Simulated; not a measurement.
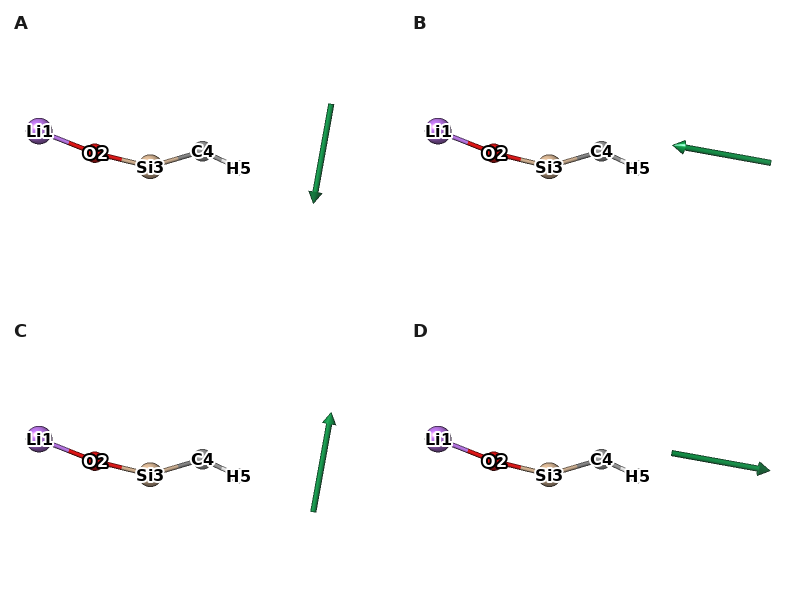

The same molecule four times, each with an arrow. The computed structure is the end point of a PBE0-D4/def2-TZVP optimisation. No frequency run is at hand to confirm it as a minimum. Method: RKS PBE0-D4/def2-TZVP.

**Which arrow points along the dipole moment, from the negative to the positive end?**

B. The dipole moment is 9.86 D; it points from the side of H5 to the side of Li1 (the outermost atoms at the two ends).

Time and hardware: the PBE0-D4/def2-TZVP run behind this (5 atoms in its input) took 20 s (wall time) on 2 threads of Arm Neoverse V1. The host was shared, so the time is rough. The program was a development build.
